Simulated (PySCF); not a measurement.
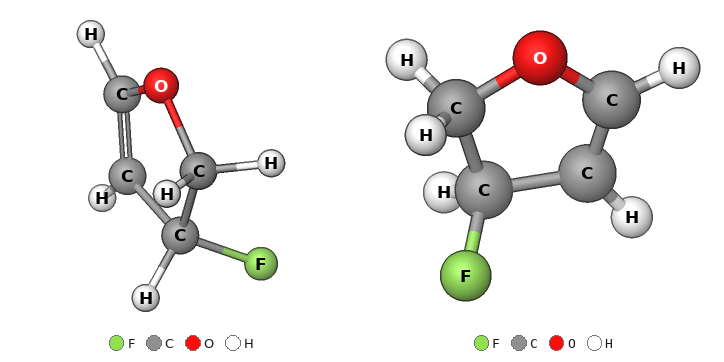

Both panels show the same species.

Computed geometry: GFN2-xTB optimisation. No frequency run is at hand to confirm it as a minimum.

> Which formula does it have?

C4H5FO, 11 atoms: 4 carbon, 5 hydrogen, 1 fluorine and 1 oxygen.

> Does it have rings?

Independent rings (smallest set): 1 of 5 members.

> Write the SMILES.

F[C@@H]1C=COC1

> Name functional groups in it.

Among them: ether, alkene, C–F bond.

More results for the same structure follow; atom numbers are the same in all pictures, views and colours differ.

**Shape**

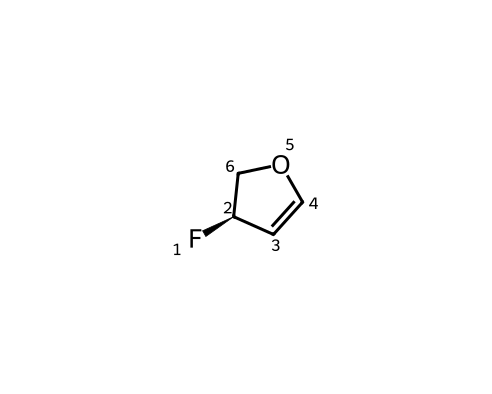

A structural formula, with wedges where it has stereocentres; small numbers name the atoms. The configuration is that of a computed structure (GFN2-xTB).

> Assign CIP descriptors.

C2: R.

**Quadrupole coupling**

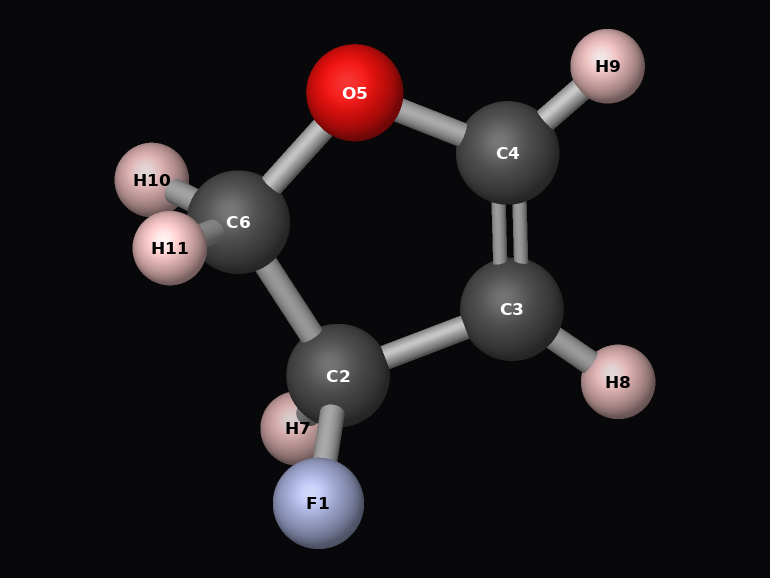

No frequency run is at hand to confirm it as a minimum. Electric field gradients from the ground-state density, PBE0/pcSseg-1 (PySCF 2.14.0), non-relativistic apart from any core potentials.

Give the largest field-gradient component, the quadrupole coupling constant and the asymmetry for 17O at O5 (Q = −25.6 mb), 2H at H7 (Q = 2.86 mb), 2H at H8 (Q = 2.86 mb), 2H at H9 (Q = 2.86 mb), 2H at H10 (Q = 2.86 mb).

| atom | V_zz (a.u.) | e²qQ/h (MHz) | η |
| --- | --- | --- | --- |
| O5 | 1.839 | −11.06 | 0.76 |
| H7 | 0.287 | 0.193 | 0.06 |
| H8 | 0.355 | 0.238 | 0.08 |
| H9 | 0.333 | 0.224 | 0.06 |
| H10 | 0.295 | 0.198 | 0.06 |

**Electronic properties**

No frequency run is at hand to confirm it as a minimum. Level of theory: PBE0/def2-SVPD, gas phase (PySCF 2.14.0). Excitations: vertical, linear response.

> Give the mean static polarisability at this level.

49.3 bohr³.

> Estimate the HOMO–LUMO gap.

7.00 eV.

> What is the HOMO energy (Kohn–Sham orbital)?

−6.94 eV.

> Estimate the dipole moment.

1.55 D.

**NMR shielding**

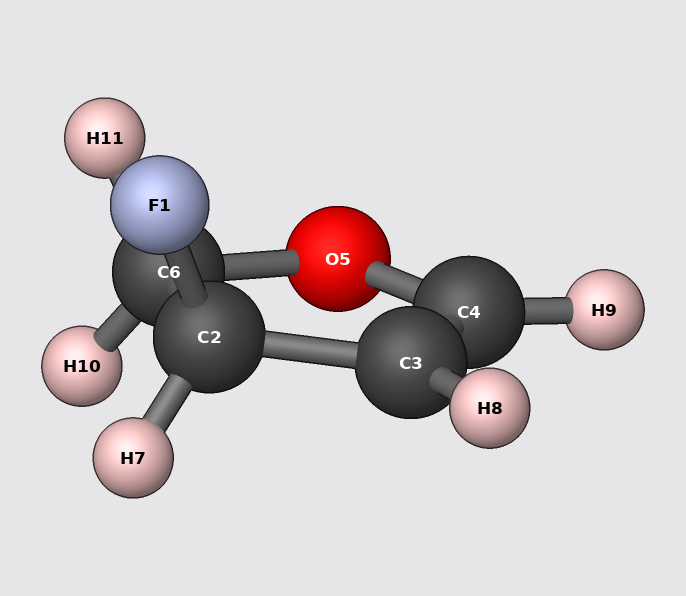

No frequency run is at hand to confirm it as a minimum. Properties computed with GIAO PBE0/pcSseg-1 NMR shielding, non-relativistic, gas phase (PySCF 2.14.0). Principal shieldings σ11 ≤ σ22 ≤ σ33, span Ω = σ33 − σ11, skew κ = 3(σiso − σ22)/Ω.

Give the shielding tensors of the O atoms.

```
atom    σ11    σ22    σ33   σiso      Ω     κ
  O5  103.3  185.7  286.4  191.8  183.1  0.10
```

Shieldings and span in ppm.

Wall times with 11 atoms in the input: PBE0/pcSseg-1 NMR shielding, 9.7 s; TDDFT PBE0/def2-SVPD, 14 s. They ran on one thread of Intel Xeon Platinum 8488C. Each time covers all that its run computed. The hosts were shared with other jobs, which can slow a run.
